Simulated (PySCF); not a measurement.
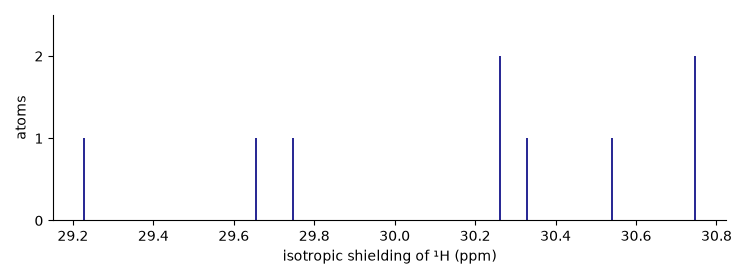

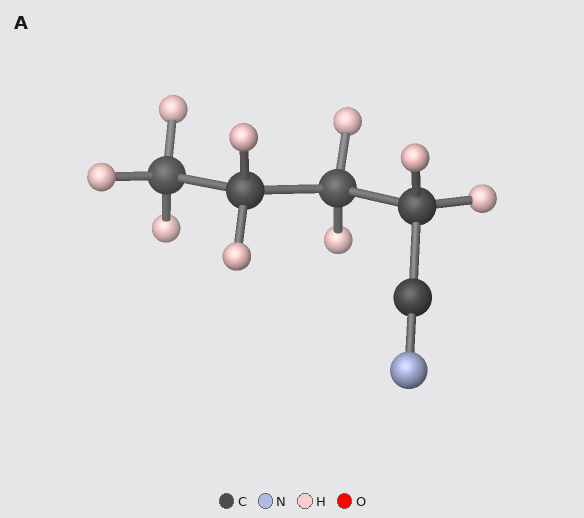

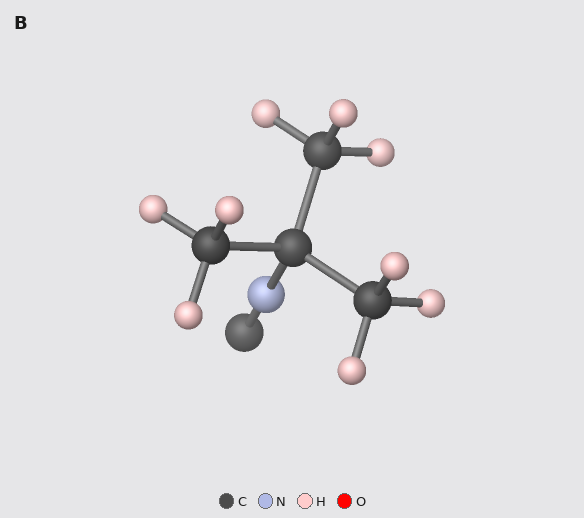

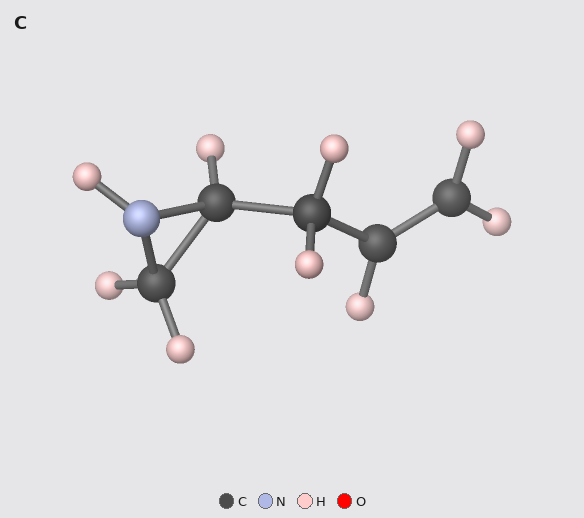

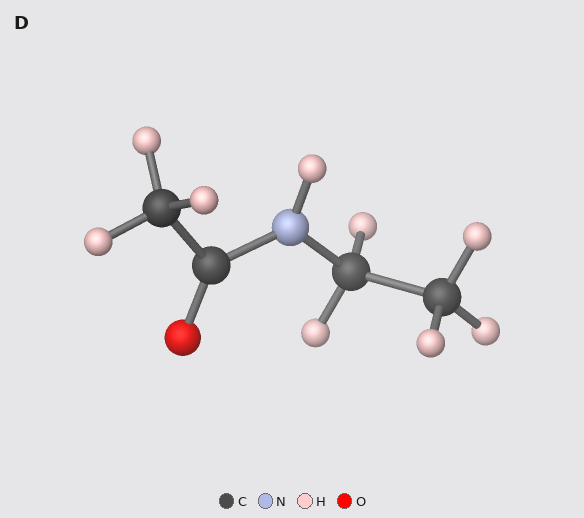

The sticks are computed shieldings of one of the molecules, for one fixed geometry (GFN2-xTB) with near-equal lines merged to their mean. Low shielding means a high chemical shift. Method: GIAO PBE0/pcSseg-1 NMR shielding, non-relativistic, gas phase (PySCF 2.14.0).

Match the spectrum to a structure.

Answer. A, `CCCCC#N`. Its 9 H atoms give lines at 29.23, 29.65, 29.75, 30.26 (2 atoms), 30.33, 30.54, 30.75 (2 atoms) ppm.

Cost: 4 timed runs behind this (PBE0/pcSseg-1 NMR shielding; inputs of 15 atoms) took 13 to 15 s of wall time each, on one thread (processor not recorded).
